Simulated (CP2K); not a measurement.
## NEXAFS of vinylketene from linear-response TDDFT

Aim: the absorption lines of gas-phase vinylketene (C K edge), atom by atom, and how they depend on functional, basis and the core-level correction.

Calculated with CP2K 2026.2; linear-response TDDFT with core-valence separation, all-electron GAPW.

### 1. The starting structure

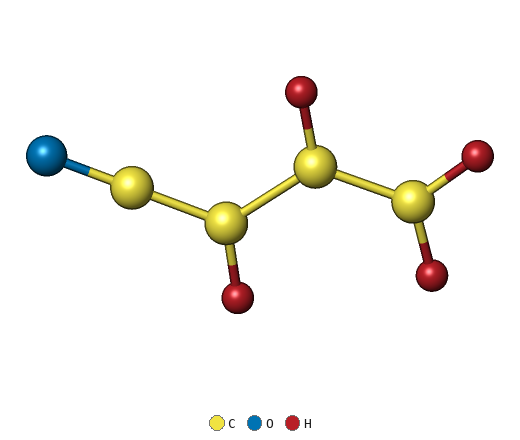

Start, viewed tilted; carbon yellow, oxygen blue, hydrogen red.

Bond lengths: C1–C2 1.338 Å, C2–C3 1.442 Å, C3–C4 1.300 Å, C4–O5 1.176 Å, C1–H6 1.086 Å, C1–H7 1.086 Å, C2–H8 1.090 Å, C3–H9 1.083 Å. Angles: C1–C2–C3 123.2°, C1–C2–H8 119.2°, C3–C2–H8 117.7°, C2–C1–H6 122.5°, C2–C1–H7 120.4°, H6–C1–H7 117.1°, C2–C3–C4 122.1°, C2–C3–H9 119.3°, C4–C3–H9 118.6°, C3–C4–O5 179.9°.

### 2. Relaxing the start structure

The start structure is a rough guess, built from the bonding pattern.

Input file run.inp:

```
&GLOBAL
  PROJECT mol
  RUN_TYPE GEO_OPT
  PRINT_LEVEL LOW
  PREFERRED_DIAG_LIBRARY SCALAPACK
&END GLOBAL
&MOTION
  &GEO_OPT
    OPTIMIZER BFGS
    MAX_ITER 60
    MAX_FORCE 6.0E-4
    MAX_DR 6.0E-3
    RMS_DR 3.0E-3
  &END GEO_OPT
&END MOTION
&FORCE_EVAL
  &DFT
    BASIS_SET_FILE_NAME BASIS_MOLOPT_UZH
    POTENTIAL_FILE_NAME POTENTIAL_UZH
    CHARGE 0
    &MGRID
      CUTOFF 320
      REL_CUTOFF 40
    &END MGRID
    &SCF
      EPS_SCF 1.0E-6
      MAX_SCF 60
    &END SCF
    &XC
      &XC_FUNCTIONAL PBE
      &END XC_FUNCTIONAL
    &END XC
  &END DFT
  &SUBSYS
    &CELL
      ABC 13 13 13
      PERIODIC XYZ
    &END CELL
    &TOPOLOGY
      &CENTER_COORDINATES
      &END CENTER_COORDINATES
    &END TOPOLOGY
    &COORD
      C    -1.501100    0.432600   -0.457500
      C    -0.416400    0.234200    0.301000
      C     0.802500   -0.350500   -0.202100
      C     1.843800   -0.533500    0.554000
      O     2.786700   -0.699900    1.236000
      H    -1.535200    0.164600   -1.509100
      H    -2.396200    0.877100   -0.031300
      H    -0.442600    0.524100    1.351200
      H     0.858500   -0.648800   -1.242200
    &END COORD
    &KIND C
      BASIS_SET TZV2P-MOLOPT-PBE-GTH-q4
      POTENTIAL GTH-PBE-q4
    &END KIND
    &KIND O
      BASIS_SET TZV2P-MOLOPT-PBE-GTH-q6
      POTENTIAL GTH-PBE-q6
    &END KIND
    &KIND H
      BASIS_SET TZV2P-MOLOPT-PBE-GTH-q1
      POTENTIAL GTH-PBE-q1
    &END KIND
  &END SUBSYS
&END FORCE_EVAL
```

Run with:

```
$ OMP_NUM_THREADS=2 cp2k.psmp -i run.inp -o run.out
```

Numbers of over 12 decimals in the logs are rounded to 6 here.

The log of the run:

```text
 [... set-up and first SCF ...]
    16 DIIS/Diag.  0.65E-06    1.3     0.00000093       -41.0928011122 -1.69E-12
  *** SCF run converged in    16 steps ***
  Electronic density on regular grids:        -26.0000000131       -0.0000000131
  Core density on regular grids:               25.9999999983       -0.0000000017
  Total charge density on r-space grids:       -0.0000000148
  Total charge density g-space grids:          -0.0000000148
  Overlap energy of the core charge distribution:               5.30905e-06
[...]
Total charge density on r-space grids:        0.0000000553
  Total charge density g-space grids:           0.0000000553
  Overlap energy of the core charge distribution:               4.15971e-06
  Self energy of the core charge distribution:               -100.493747
  Core Hamiltonian energy:                                     30.310823
  Hartree energy:                                              40.862277
  Exchange-correlation energy:                                -11.773921
  Total energy:                                               -41.094564
 ENERGY| Total FORCE_EVAL ( QS ) energy [hartree]            -41.094564
```

The job ended after 3.3 min (2 threads of Arm Neoverse V1, shared host; peak memory 1.2 GiB; 5.5 min of CPU time).

The optimisation converged. Bond lengths (Å): C1–C2 1.346, C2–C3 1.456, C3–C4 1.327, C4–O5 1.176, C–H 1.088 to 1.092.

### 3. C K edge, PBEh(45%), aug-cc-pVDZ

One atom of each bonding pattern is excited: C1 (bonded to C and 2 H), C2 (bonded to 2 C and H), C3 (bonded to 2 C and H) and C4 (bonded to C and O).

Input file run.inp:

```
&GLOBAL
  PROJECT mol
  RUN_TYPE ENERGY
  PRINT_LEVEL LOW
  PREFERRED_DIAG_LIBRARY SCALAPACK
&END GLOBAL
&FORCE_EVAL
  &DFT
    BASIS_SET_FILE_NAME EMSL_BASIS_SETS
    POTENTIAL_FILE_NAME POTENTIAL
    AUTO_BASIS RI_XAS MEDIUM
    CHARGE 0
    &MGRID
      CUTOFF 300
      REL_CUTOFF 50
      NGRIDS 5
    &END MGRID
    &QS
      METHOD GAPW
    &END QS
    &POISSON
      PERIODIC NONE
      PSOLVER WAVELET
    &END POISSON
    &SCF
      SCF_GUESS ATOMIC
      EPS_SCF 1.0E-07
      MAX_SCF 60
    &END SCF
    &XC
      &XC_FUNCTIONAL
        &HYB_GGA_XC_PBEH
          _BETA 0.45
        &END HYB_GGA_XC_PBEH
      &END XC_FUNCTIONAL
      &HF
        FRACTION 0.45
        &MEMORY
          MAX_MEMORY 4800
        &END MEMORY
      &END HF
    &END XC
    &XAS_TDP
      &DONOR_STATES
        DEFINE_EXCITED BY_INDEX
        ATOM_LIST 1 2 3 4
        STATE_TYPES 1s 1s 1s 1s
        N_SEARCH 5
        LOCALIZE
      &END DONOR_STATES
      TAMM_DANCOFF T
      N_EXCITED 30
      GRID C 150 200
      &KERNEL
        RI_REGION 3
        &XC_FUNCTIONAL
          &HYB_GGA_XC_PBEH
            _BETA 0.45
          &END HYB_GGA_XC_PBEH
        &END XC_FUNCTIONAL
        &EXACT_EXCHANGE
          FRACTION 0.45
        &END EXACT_EXCHANGE
      &END KERNEL
    &END XAS_TDP
    &LOCALIZE
    &END LOCALIZE
  &END DFT
  &SUBSYS
    &CELL
      ABC 14 14 14
      PERIODIC NONE
    &END CELL
    &TOPOLOGY
      &CENTER_COORDINATES
      &END CENTER_COORDINATES
    &END TOPOLOGY
    &COORD
      C    -1.528381    0.444903   -0.470509
      C    -0.433969    0.241210    0.285458
      C     0.807439   -0.349869   -0.193651
      C     1.868905   -0.546014    0.577994
      O     2.808459   -0.721712    1.262964
      H    -1.559664    0.173379   -1.526231
      H    -2.422987    0.890417   -0.040248
      H    -0.454224    0.530342    1.338267
      H     0.914423   -0.662655   -1.234044
    &END COORD
    &KIND C
      BASIS_SET aug-cc-pVDZ
      POTENTIAL ALL
    &END KIND
    &KIND O
      BASIS_SET aug-cc-pVDZ
      POTENTIAL ALL
    &END KIND
    &KIND H
      BASIS_SET aug-cc-pVDZ
      POTENTIAL ALL
    &END KIND
  &END SUBSYS
&END FORCE_EVAL
```

The log of the run:

```text
[banner, memory and clock lines left out]
 [... set-up lines ...]
 [... banner ...]
 TOTAL NUMBERS AND MAXIMUM NUMBERS
  Total number of            - Atomic kinds:                                   3
                             - Atoms:                                          9
                             - Shell sets:                                    60
                             - Shells:                                        65
                             - Primitive Cartesian functions:                113
                             - Cartesian basis functions:                    161
                             - Spherical basis functions:                    151
  Maximum angular momentum of the orbital basis functions:                     2
 SCF PARAMETERS         Density guess:                                    ATOMIC
                        max_scf:                                              60
                        max_scf_history:                                       0
                        max_diis:                                              4
                        eps_scf:                                        1.00E-07
                        eps_scf_history:                                0.00E+00
                        eps_diis:                                       1.00E-01
                        eps_eigval:                                     1.00E-05
                        level_shift [a.u.]:                             0.000000
                        Mixing method:                           DIRECT_P_MIXING
                        No outer SCF
 Extrapolation method: initial_guess
 Number of electrons:                                                         36
 Number of occupied orbitals:                                                 18
 Number of molecular orbitals:                                                18
 Number of orbital functions:                                                151
 Number of independent orbital functions:                                    151
 SCF WAVEFUNCTION OPTIMIZATION
  Step     Update method      Time    Convergence         Total energy    Change
     1 P_Mix/Diag. 0.40E+00    9.7     0.94178492      -230.9466966685 -2.31E+02
     2 P_Mix/Diag. 0.40E+00    3.1     0.64983590      -230.3115614679  6.35E-01
     3 P_Mix/Diag. 0.40E+00    3.2     0.40757058      -230.0327552708  2.79E-01
     4 P_Mix/Diag. 0.40E+00    3.2     0.26602913      -229.9043113926  1.28E-01
     5 P_Mix/Diag. 0.40E+00    3.2     0.17285395      -229.8417083832  6.26E-02
     6 P_Mix/Diag. 0.40E+00    3.2     0.11275507      -229.8095244021  3.22E-02
     7 P_Mix/Diag. 0.40E+00    3.0     0.07353775      -229.7922213990  1.73E-02
     8 DIIS/Diag.  0.16E-02    3.1     0.05520989      -229.7825938903  9.63E-03
     9 DIIS/Diag.  0.41E-03    3.1     0.00238623      -229.7693189783  1.33E-02
    10 DIIS/Diag.  0.79E-03    3.1     0.00384482      -229.7693161204  2.86E-06
    11 DIIS/Diag.  0.11E-03    3.2     0.00055683      -229.7693198241 -3.70E-06
    12 DIIS/Diag.  0.66E-04    3.1     0.00005690      -229.7693198687 -4.45E-08
    13 DIIS/Diag.  0.24E-04    3.2     0.00001695      -229.7693198704 -1.72E-09
    14 DIIS/Diag.  0.64E-05    3.2     0.00000584      -229.7693198706 -2.44E-10
    15 DIIS/Diag.  0.16E-05    3.1     0.00000198      -229.7693198706 -2.11E-11
    16 DIIS/Diag.  0.75E-06    3.1     0.00000113      -229.7693198707 -3.61E-12
    17 DIIS/Diag.  0.43E-06    3.2     0.00000030      -229.7693198707 -7.67E-13
    18 DIIS/Diag.  0.24E-06    3.1     0.00000011      -229.7693198707 -1.14E-13
    19 DIIS/Diag.  0.11E-06    3.3     0.00000013      -229.7693198707  2.84E-14
    20 DIIS/Diag.  0.43E-07    3.2     0.00000001      -229.7693198707 -2.84E-14
  *** SCF run converged in    20 steps ***
  Electronic density on regular grids:        -26.7040321146        9.2959678854
  Core density on regular grids:               36.0000000000       -0.0000000000
  Hard and soft densities (Lebedev):         -191.4238372854     -182.1278688684
  Total Rho_soft + Rho1_hard - Rho1_soft      -36.0000005315
  Total charge density (r-space):              -0.0000005315
  Total Rho_soft + Rho0_soft (g-space):        -0.0000005929
  Overlap energy of the core charge distribution:               1.71506e-05
  Self energy of the core charge distribution:               -195.003003
  Core Hamiltonian energy:                                    -34.163541
  Hartree energy:                                              71.175863
  Exchange-correlation energy:                                 -7.212416
  Hartree-Fock Exchange energy:                               -13.617525
  GAPW| Exc from hard and soft atomic rho1:                   -10.576892
  GAPW| local Eh = 1 center integrals:                        -40.371823
  Total energy:                                              -229.769320
  !===========================================================================!
  !                              XAS TDP                                      !
  !    Starting TDDFPT driven X-rays absorption spectroscopy calculations     !
  !===========================================================================!
  # Create and initialize the XAS_TDP environment
 LOCALIZE| The spread relative to a set of orbitals is computed
 LOCALIZE| Orbitals to be localized: Those with index between          1 and        5
 LOCALIZE| Spread defined by the Berry phase operator
 LOCALIZE| Optimal unitary transformation generated by Jacobi algorithm
  XAS_TDP| Reference calculation: Restricted Closed-Shell Kohn-Sham
  XAS_TDP| Tamm-Dancoff Approximation (TDA): On
  XAS_TDP| Transition Dipole Representation: VELOCITY
  XAS_TDP| EPS_PGF_XAS: 1.0E-05 (= EPS_PGF_ORB)
  XAS_TDP| EPS_FILTER: 1.0E-10
  XAS_TDP| Radial Grid(s) Info: Kind,  na,  nr
                                   C, 150, 200
  XAS_TDP| RI Region's Radius:  3.00 Ang
  XAS_TDP| XC Kernel Functional(s) used for the kernel:
 [... set-up lines ...]
  XAS_TDP| Exact Exchange Kernel: Yes
  EXACT_EXCHANGE| Scale: 0.450
  EXACT_EXCHANGE| Potential : Coulomb
  EXACT_EXCHANGE| EPS_SCREENING: 1.0E-08
  XAS_TDP| Overlap matrix occupation:  1.00
  # Localizing core orbitals for better identification
    Spread Functional     sum_in -w_i ln(|z_in|^2)    sum_in w_i(1-|z_in|^2)
                          sum_in w_i(1-|z_in|^2)/n
    Initial Spread (Berry) :                 0.6050977263        0.6042225974
                                             0.1208445195
    Localization by iterative Jacobi rotation
    Localization  for spin   1 converged in      2 iterations
    Spread Functional     sum_in -w_i ln(|z_in|^2)    sum_in w_i(1-|z_in|^2)
                          sum_in w_i(1-|z_in|^2)/n
    Total Spread (Berry) :                   0.4472850684        0.4468939505
                                             0.0893787901
  # Diagonalize localized MOs wrt the KS matrix in the subspace of each excited
    atom for better donor state identification.
  # Assign the relevant subset of the    5  lowest energy MOs to excited atoms
                    Associated    Associated        Distance to   MO spread (Ang^2)
  Spin  MO index    atom index     atom kind    MO center (Ang)   -w_i ln(|z_ij|^2)
     1         2             4             C          1.533E-04           2.757E-02
     1         3             2             C          3.466E-05           2.756E-02
     1         4             3             C          1.043E-04           2.758E-02
     1         5             1             C          3.713E-06           2.757E-02
  # Integrating the xc kernel on the atomic grids ...
      Excited atom, natoms in RI_REGION:
                 1                    7
                 2                    8
                 3                    8
                 4                    6
  # Computing the RI 3-center Coulomb integrals ...
  # Computing the RI 3-center Exchange integrals for batch    1(/   2) of 2 atoms of kind: C
  # Start of calculations for donor state of type 1s for atom   2 of kind C
    The following localized MO(s) have been associated with the donor state(s)
    based on the overlap with the components of a minimal STO basis:
                                             Spin   MO index     overlap(sum)
                                                1          3          0.98432
    The next best overlap for spin 1 is 0.00000 for MO with index    1
    Mulliken population analysis retricted to the associated MO(s) yields:
                                                  Spin  MO index     charge
                                                     1         3      0.983
    Calculations done:
    First singlet XAS excitation energy (eV):                281.648698
  # Start of calculations for donor state of type 1s for atom   3 of kind C
    The following localized MO(s) have been associated with the donor state(s)
    based on the overlap with the components of a minimal STO basis:
                                             Spin   MO index     overlap(sum)
                                                1          4          0.98729
    The next best overlap for spin 1 is 0.00000 for MO with index    1
    Mulliken population analysis retricted to the associated MO(s) yields:
                                                  Spin  MO index     charge
                                                     1         4      0.987
    Calculations done:
    First singlet XAS excitation energy (eV):                282.156130
  # Computing the RI 3-center Exchange integrals for batch    2(/   2) of 2 atoms of kind: C
  # Start of calculations for donor state of type 1s for atom   1 of kind C
    The following localized MO(s) have been associated with the donor state(s)
    based on the overlap with the components of a minimal STO basis:
                                             Spin   MO index     overlap(sum)
                                                1          5          0.98673
    The next best overlap for spin 1 is 0.00000 for MO with index    1
    Mulliken population analysis retricted to the associated MO(s) yields:
                                                  Spin  MO index     charge
                                                     1         5      0.986
    Calculations done:
    First singlet XAS excitation energy (eV):                280.957962
  # Start of calculations for donor state of type 1s for atom   4 of kind C
    The following localized MO(s) have been associated with the donor state(s)
    based on the overlap with the components of a minimal STO basis:
                                             Spin   MO index     overlap(sum)
                                                1          2          1.00121
    The next best overlap for spin 1 is 0.00000 for MO with index    1
    Mulliken population analysis retricted to the associated MO(s) yields:
                                                  Spin  MO index     charge
                                                     1         2      1.002
    Calculations done:
    First singlet XAS excitation energy (eV):                282.164180
  !===========================================================================!
  !     End of TDDFPT driven X-rays absorption spectroscopy calculations      !
  !===========================================================================!
 ENERGY| Total FORCE_EVAL ( QS ) energy [hartree]           -229.769320
```

Elapsed: 87 s, on 2 threads; peak memory 1.8 GiB; 2.4 min of CPU time.

151 basis functions. The leading line of an atom is its first one with 35 % of the strongest within 2.5 eV of its lowest line over the strength cut. The first lines with a strength over 0.0015, states within 0.01 eV together:

```csv
atom,energy (eV),states,"strength, one atom"
C1 (bonded to C and 2 H),280.96,1,0.0475
,283.44,1,0.0049
,284.03,1,0.0048
,284.44,1,0.0119
,285.50,1,0.0061
,285.64,1,0.0062
,286.29,1,0.0033
C2 (bonded to 2 C and H),281.65,1,0.0524
,283.38,1,0.0081
,284.73,1,0.0148
,286.01,1,0.0031
,286.50,1,0.0018
,286.85,1,0.0016
,286.92,1,0.0080
C3 (bonded to 2 C and H),283.15,1,0.0224
,284.64,1,0.0055
,284.73,1,0.0216
,285.23,1,0.0122
,286.35,1,0.0035
,286.64,1,0.0071
,287.00,1,0.0026
C4 (bonded to C and O),282.16,1,0.0754
,284.88,1,0.0667
,289.03,1,0.0036
,291.34,1,0.0022
,292.77,1,0.0018
,293.62,1,0.0018
,294.30,1,0.0020
```

On this uncorrected scale the thresholds (GW2X ionisation energy less its shift, from the run below) lie at C1 285.9, C2 286.7, C3 286.7 and C4 289.9 eV; lines above them are discretised continuum.

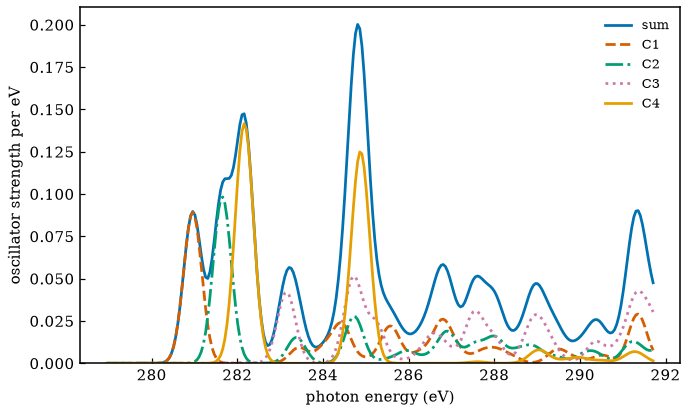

The C K spectrum of all atoms, Gaussian full width 0.5 eV.

[end of part 1 of 2]

[Banner, clock and machine lines of the logs are left out without a mark of their own.]

[Logs are printed without paths, hosts, clocks, repeated set-up lines and the standing remarks that a program may print on its own settings, such as how far it seeks lower states.]

[Hosts, paths, dates, database ids (printed as entryN), source tags and the programs' standing remarks are cut or masked in the printed files.]
